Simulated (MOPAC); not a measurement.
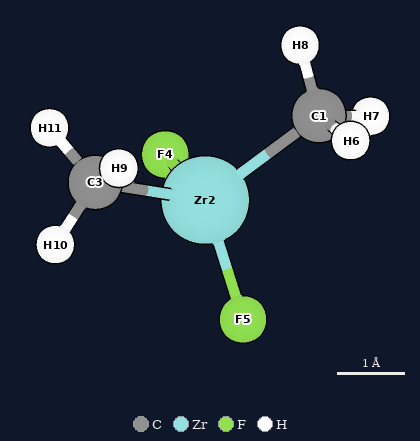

Fig. 1: The structure (ball-and-stick view, seen at a tilt; atoms are numbered from 1 in the order of the input). Sticks mark near contacts.

**Energy and gradient calculation, with input and output: C$_{2}$H$_{6}$F$_{2}$Zr**

C$_{2}$H$_{6}$F$_{2}$Zr, computed with PM7, closed shell, dispersion built in, in an applied electric field, COSMO solvent methanol (MOPAC 23.2.5).

The geometry comes from this level: GFN2-xTB.

### The input (calc.py)
```python
from ase.calculators.mopac import MOPAC
from ase.io import read

atoms = read("mol.xyz")
mopac = MOPAC(label="job", method="PM7", task="1SCF GRADIENTS EPS=32.6 MECI FIELD=(0.1,-0.2,1.5) MULLIK CISD C.I.=(4,1) AUX(PRECISION=9) THREADS=1", charge=0)
atoms.calc = mopac
epot = atoms.get_potential_energy()
print("energy / eV: %.6f" % epot)
print("forces (eV/A):")
for sym, f in zip(atoms.get_chemical_symbols(), atoms.get_forces()):
    print(f"{sym:2s} {f[0]:10.5f} {f[1]:10.5f} {f[2]:10.5f}")
print("dipole (e A):", atoms.get_dipole_moment().round(4))
```

### File mol.xyz
```
11

C     -1.668250     0.721580     0.261570
Zr     0.244970     0.347460    -0.790710
C      1.447880    -1.040850     0.454400
F     -0.167150    -0.546630    -2.387080
F      1.166370     1.979790    -0.854570
H     -1.536310     1.318590     1.180370
H     -2.334860     1.294330    -0.411340
H     -2.199400    -0.205620     0.539290
H      1.261250    -0.933360     1.536920
H      2.521910    -0.839620     0.283400
H      1.263570    -2.095670     0.187750
```

Hardware: 1 thread of Arm Neoverse N1, 16 GiB of memory available, shared host.

Run as:
```bash
export ASE_MOPAC_COMMAND="mopac PREFIX.mop > /dev/null 2>&1"
python calc.py
```

### Log
```
energy / eV: -8.252640
forces (eV/A):
C    -1.49314    0.07958    2.21445
Zr   -1.20675   -0.94245   -1.63488
C     1.44826   -1.65225    2.56996
F    -0.13643   -0.45829   -0.27870
F     1.05462    1.66996    0.54874
H     0.32362   -0.25938   -0.70584
H     0.82224   -0.33349   -0.32831
H     0.64845    0.33507   -0.58553
H    -0.25431    0.29651   -0.77372
H    -0.90816    0.34064   -0.53644
H    -0.29841    0.92410   -0.48972
dipole (e A): [-0.1197 -0.0098 -0.4711]
```

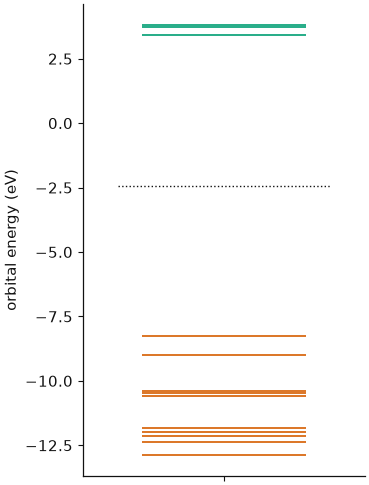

Fig. 2: Orbital energies near the frontier; the dotted line parts filled from empty levels, and levels within 0.02 eV of each other stand side by side. Highest filled −8.25 eV, lowest empty 3.41 eV, 11.66 eV apart.

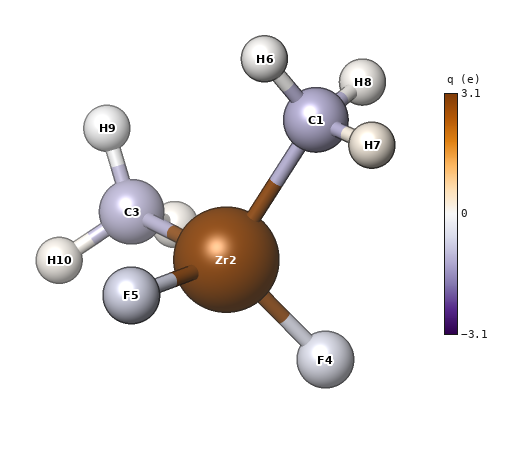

Fig. 3: Mulliken charges, as the colour of each atom (ball-and-stick view, seen at a tilt; atoms are numbered from 1 in the order of the input). By element: C −1.20 to −1.18, Zr +2.96, F −0.64 to −0.52 and H 0.00 to +0.21 e.

### Key numbers

| quantity | value |
| --- | --- |
| outcome | converged |
| total energy | −48.574235 hartree |
| dispersion energy | −0.001100 hartree |
| heat of formation | −190.31 kcal/mol |
| basis functions | 31 |
| largest force | 3.381 eV/Å |
| HOMO | −8.25 eV |
| LUMO | 3.41 eV |
| dipole moment | 2.34 D |
| wall time | 0.93 s |
| peak memory | 0.12 GiB |

### Notes

Settings chosen away from the usual ones: ci; field. MOPAC's energies along a path are heats of formation.
